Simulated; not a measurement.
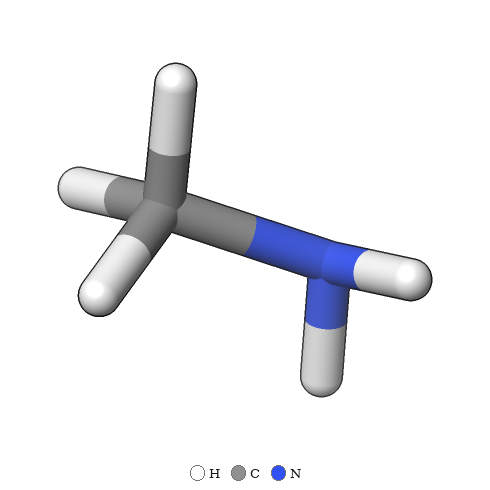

Every bond is drawn as one stick, whatever its order.

What does the picture show?

Formula CH5N. This geometry has Cs symmetry. Coordination: 1 C tetrahedral; 1 N trigonal pyramidal.

More results for the same structure follow; atom numbers are the same in all pictures, views and colours differ. Computed geometry: PBE0-D4/def2-TZVP optimisation.

### Geometry

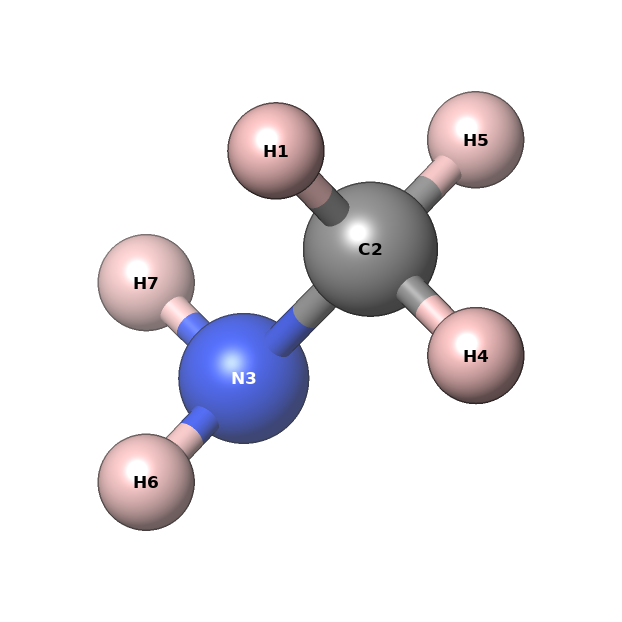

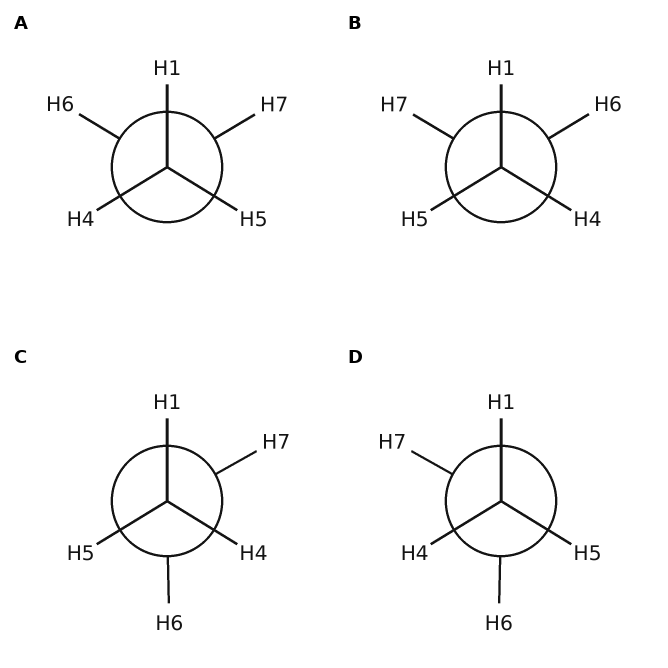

Atoms fade into the background with distance from the viewer. Bonds that would overlap in a projection are set slightly apart.

Which Newman projection shows the view along C2–N3, with C2 in front?

Answer. A. The torsion angle H1–C2–N3–H6 is −59°, synclinal (gauche).

### Electronic properties

Level of theory: RKS PBE0-D4/def2-TZVPP.

Computed properties:

- HOMO energy (Kohn–Sham orbital): −6.79 eV
- LUMO energy (Kohn–Sham orbital): 1.16 eV
- HOMO–LUMO gap: 7.96 eV
- dispersion correction: −4.4 kJ/mol

### Thermal motion

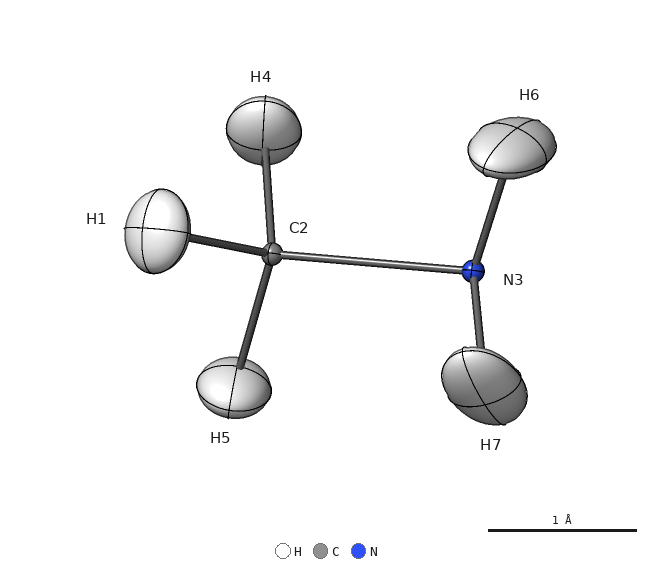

Displacement ellipsoids at the 50 % level, enlarged 1.5 times, from the internal vibrations of the free molecule (harmonic, no overall translation or rotation; no half-axis is drawn under 0.075 Å). Vibrations computed with RKS PBE0-D4/def2-TZVP. Temperature: 298 K.

Which atom has the largest mean-square displacement?

Answer. H6, H7, with U_eq = 0.0170 Å².

Does H6 move more along its bond or across it?

Answer. Across it: the root-mean-square amplitude is 0.068 Å along the bond and up to 0.184 Å across, since bending and torsion are softer than stretching.

List U_eq and the three principal root-mean-square amplitudes for each kind of atom.

| atom | U_eq (Å²) | rms amplitudes (Å) |
| --- | --- | --- |
| H1 | 0.0109 | 0.073, 0.109, 0.124 |
| C2 | 0.00044 | 0.017, 0.018, 0.027 |
| N3 | 0.00037 | 0.015, 0.016, 0.025 |
| H4, H5 | 0.0119 | 0.072, 0.109, 0.137 |
| H6, H7 | 0.0170 | 0.067, 0.113, 0.184 |

### Dipole moment

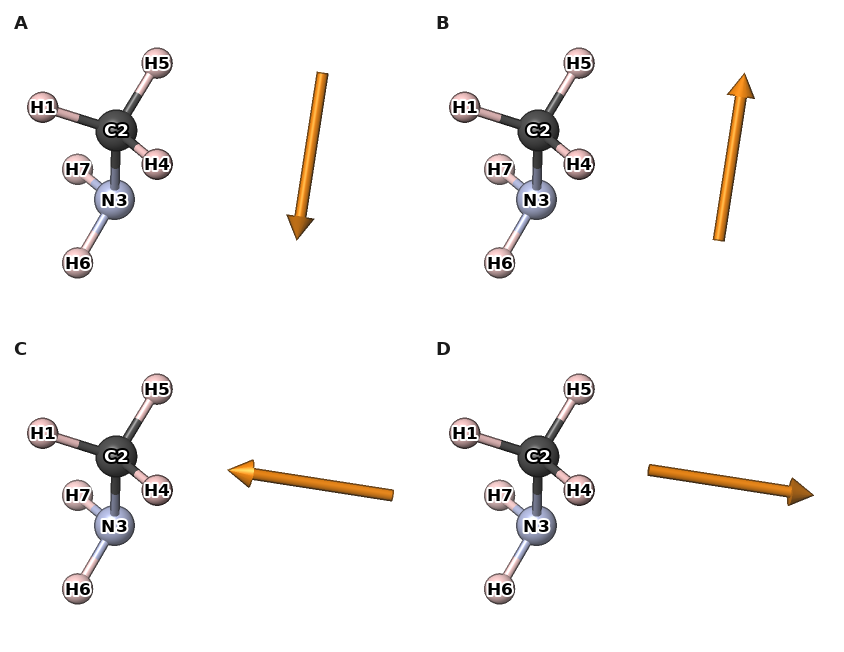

The same molecule four times, each with an arrow. Level of theory: RKS PBE0-D4/def2-TZVP.

Which arrow points along the dipole moment, from the negative to the positive end?

Answer. C. The dipole moment is 1.35 D; it points from the side of N3, H4, H5 to the side of H1 (the outermost atoms at the two ends).

### Charges

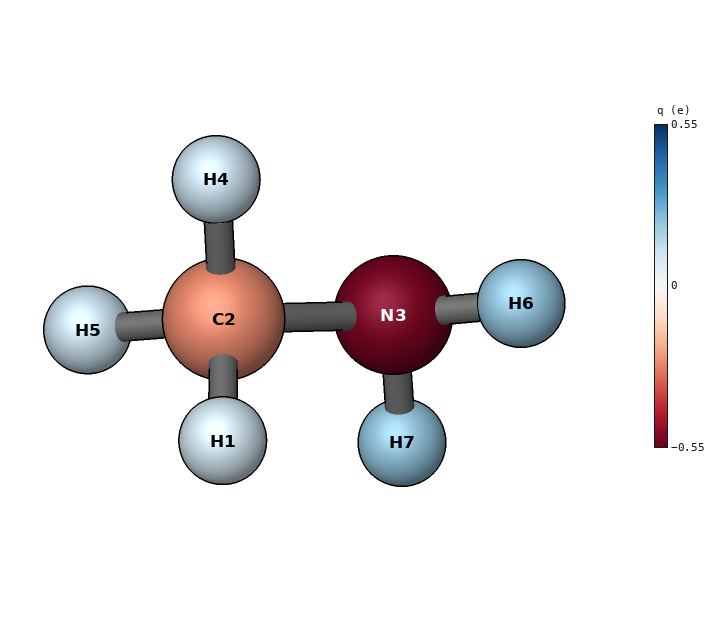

Atoms are coloured by their Mulliken charges. Level of theory: RKS PBE0-D4/def2-TZVP.

List the Mulliken charges.

| atom | value (e) |
| --- | --- |
| H1 | 0.10 |
| C2 | −0.27 |
| N3 | −0.52 |
| H4 | 0.12 |
| H5 | 0.12 |
| H6 | 0.22 |
| H7 | 0.22 |

Mulliken values depend strongly on the basis set and can even reverse the polarity of a bond.

Wall-clock times with 7 atoms in the input: PBE0-D4/def2-TZVPP, 0.55 s; PBE0-D4/def2-TZVP relaxation, 2.3 s; PBE0-D4/def2-TZVP vibrational analysis, 14 s. They ran on 4 threads of Arm Neoverse V1. Launch command: `dft run in.yaml --threads 4 --pin off --events-out ev --progress --plain --max-ram 9574MiB`. The times give a sense of scale, and aren't a controlled comparison. The hosts were shared, so the times are rough. The program was a development build.
